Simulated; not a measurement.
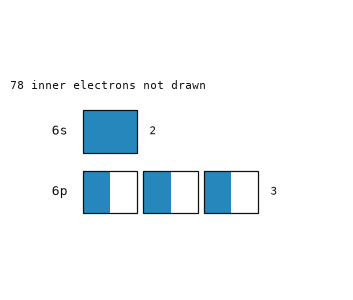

Figure 1. The outer shells as the input fills them: a box for each of the 2l + 1 orbitals, shaded by the share of the shell that is filled, with the electron count at the right.

## Rn³⁺: atomic calculation

Rn³⁺ (Z = 86, 83 electrons) in the configuration [Xe] 4f14 5d10 6s2 6p3 (high spin). Computed at this level: non-relativistic Kohn-Sham, LDA (Slater exchange, Perdew-Wang correlation), spin-polarised, spherical densities, point nucleus (the in-house radial solver).

### Key numbers

| quantity | value |
| --- | --- |
| outcome | converged |
| total energy | −21859.0908 hartree |
| kinetic energy | 21852.5467 hartree |
| electron–nucleus energy | −51867.9537 hartree |
| Hartree energy | 8537.2250 hartree |
| exchange–correlation energy | −380.908715 hartree |
| radius at density 0.001 e/bohr³ | 3.86 bohr |
| SCF iterations | 15 |
| hardware | 1 CPU thread, shared host |

### Remarks

Relativity is left out, which matters for an atom this heavy.

### Input file
```
Z 86
configuration [Hg] 6p3
relativity non-relativistic
functional lda,pw
spin polarised
nucleus point
```

Energies in input and log are in hartree, lengths in bohr.

### Output
```
1s      1   1.0000       -3205.89990181
2s      1   1.0000        -547.71519811
2p      1   3.0000        -528.67148417
3s      1   1.0000        -134.50413098
3p      1   3.0000        -125.30820569
3d      1   5.0000        -108.08042099
4s      1   1.0000         -32.36392594
4p      1   3.0000         -28.24218244
4d      1   5.0000         -20.58315516
4f      1   7.0000         -10.08639347
5s      1   1.0000          -7.01629559
5p      1   3.0000          -5.53436946
5d      1   5.0000          -3.03361028
6s      1   1.0000          -1.67586218
6p      1   3.0000          -1.29178755
1s      2   1.0000       -3205.89684076
2s      2   1.0000        -547.71367429
2p      2   3.0000        -528.66915078
3s      2   1.0000        -134.50220285
3p      2   3.0000        -125.30600490
3d      2   5.0000        -108.07837070
4s      2   1.0000         -32.36053340
4p      2   3.0000         -28.23861063
4d      2   5.0000         -20.57945462
4f      2   7.0000         -10.08256872
5s      2   1.0000          -7.00696069
5p      2   3.0000          -5.52388825
5d      2   5.0000          -3.01642251
6s      2   1.0000          -1.60151103
6p      2   0.0000          -1.21564486
Etot -21859.090779384525
Ekin 21852.54666978495
Encl -51867.953719372235
Eh 8537.224985566583
Exc -380.9087153638229
err 9.4835169058264e-09
it 15
```

### Orbitals

```tsv
orbital	occupation	energy (eV)	⟨r⟩ (bohr)	outer maximum (bohr)
1s up	1	−87237.0	0.01760	0.0117
1s down	1	−87236.9	0.01760	0.0117
2s up	1	−14904.1	0.07386	0.0633
2s down	1	−14904.0	0.07386	0.0633
2p up	3	−14385.9	0.06233	0.0490
2p down	3	−14385.8	0.06233	0.0490
3s up	1	−3660.0	0.1850	0.172
3s down	1	−3660.0	0.1850	0.172
3p up	3	−3409.8	0.1758	0.161
3p down	3	−3409.8	0.1758	0.161
3d up	5	−2941.0	0.1528	0.126
3d down	5	−2941.0	0.1528	0.126
4s up	1	−880.667	0.4006	0.379
4s down	1	−880.575	0.4006	0.379
4p up	3	−768.509	0.4017	0.377
4p down	3	−768.412	0.4017	0.377
4d up	5	−560.096	0.4019	0.366
4d down	5	−559.995	0.4019	0.366
4f up	7	−274.465	0.3994	0.316
4f down	7	−274.361	0.3993	0.316
5s up	1	−190.923	0.8590	0.803
5s down	1	−190.669	0.8585	0.803
5p up	3	−150.598	0.9082	0.836
5p down	3	−150.313	0.9071	0.836
5d up	5	−82.549	1.060	0.930
5d down	5	−82.081	1.054	0.929
6s up	1	−45.603	1.970	1.81
6s down	1	−43.579	1.965	1.79
6p up	3	−35.151	2.210	2.01
6p down	0	−33.079	2.222	2.00
```

### Slater integrals of the outer shells (hartree)

| integral | value |
| --- | --- |
| F0(6p,6p) | 0.4070 |
| F2(6p,6p) | 0.2252 |
| F0(6p,6s) | 0.4289 |
| G1(6p,6s) | 0.2942 |
| F0(6p,5d) | 0.4963 |
| F2(6p,5d) | 0.1600 |
| G1(6p,5d) | 0.0479 |
| G3(6p,5d) | 0.0458 |
| F0(6p,5p) | 0.5059 |
| F2(6p,5p) | 0.1378 |
| G0(6p,5p) | 0.0241 |
| G2(6p,5p) | 0.0332 |
| F0(6s,6s) | 0.4563 |
| F0(6s,5d) | 0.5466 |

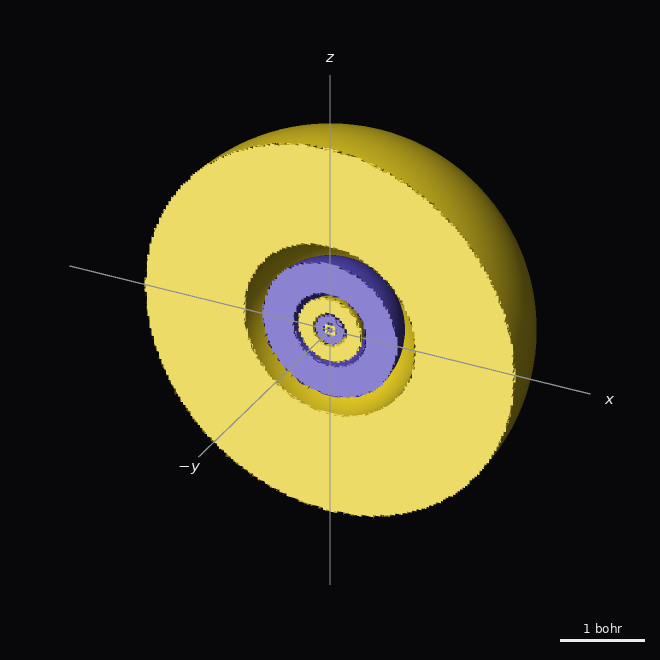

Figure 2. One occupied orbital of down spin is shown. The surface of constant |ψ| that holds about 80 % of the electron is drawn, yellow where ψ is positive and blue where it is negative, with the half in front of the xz plane cut away and the cut face painted. The radial function comes from the spherical calculation and is multiplied by a real spherical harmonic; the overall sign is chosen so that the largest lobe of P(r) is positive. It is 6s of down spin. It has no angular node and 5 radial nodes, at r = 0.0223, 0.0830, 0.206, 0.452 and 1.01 bohr; only the outer 3 can be made out at this scale. The outermost maximum of P² lies at 1.79 bohr, ⟨r⟩ = 1.97 bohr, 90 % of the charge lies within 2.79 bohr, and the eigenvalue is −43.6 eV, with 1 electron in the shell for this spin.

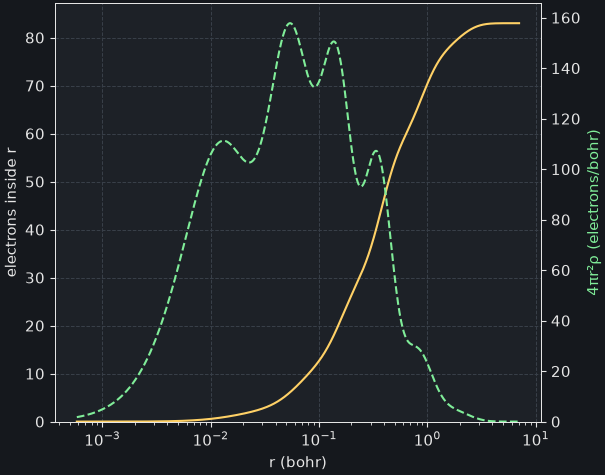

Figure 3. The number of electrons inside radius r (solid) and the radial density 4πr²ρ (dashed). The count levels off at 83 electrons. Half of them lie within 0.351 bohr, 90 % within 1.24 bohr and 99 % within 2.76 bohr. The radial density has minima at 0.0226, 0.0915 and 0.245 bohr, where the count stands at 1.9, 11.5 and 30.7; these part the shells that the density resolves.

The run behind this took 0.36 s of wall time on one thread (processor not recorded).
